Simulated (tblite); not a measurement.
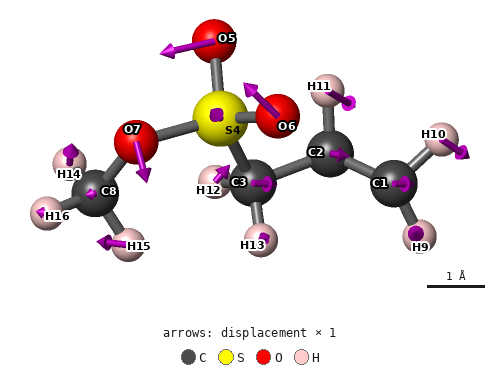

A relaxation of C₄H₈O₃S (charge −1, multiplicity 2). The starting structure is drawn; purple arrows show the displacements, at their true length. The two geometries are superimposed by the best rigid fit.

Style: ball-and-stick. Shown at a tilt.

Computed with GFN2-xTB geometry optimisation, gas phase in tblite 0.8.0. 

Question: What happened in the run?

Answer: After 117 geometry steps the energy has fallen by 269.0 kJ/mol. The atom that moves furthest after the best rigid fit is O5 (1.05 Å). Largest moves by element: O 1.05 Å, H 1.01 Å, C 0.56 Å, S 0.38 Å. Among the contacts that change: C3–S4 1.764 → 2.580 Å, C2–S4 2.649 → 3.318 Å, C2–C3 1.530 → 1.383 Å, S4–O7 1.673 → 1.800 Å. Bonds break, among them: C3–S4 (1.76 → 2.58 Å). Bond angles that change, for instance: C2–C3–H12 105.9° → 121.1°, C2–C1–H10 107.5° → 121.9°, C1–C2–C3 112.0° → 125.6°. Groups turn about S4–O7 by about 70°, O7–C8 by about 45°.

Timing: the GFN2-xTB geometry optimisation behind this (16 atoms in its input) needed 0.66 s (wall time) on one thread of Arm Neoverse V2, with a peak memory of 0.18 GiB. The host was shared, so the time is rough.
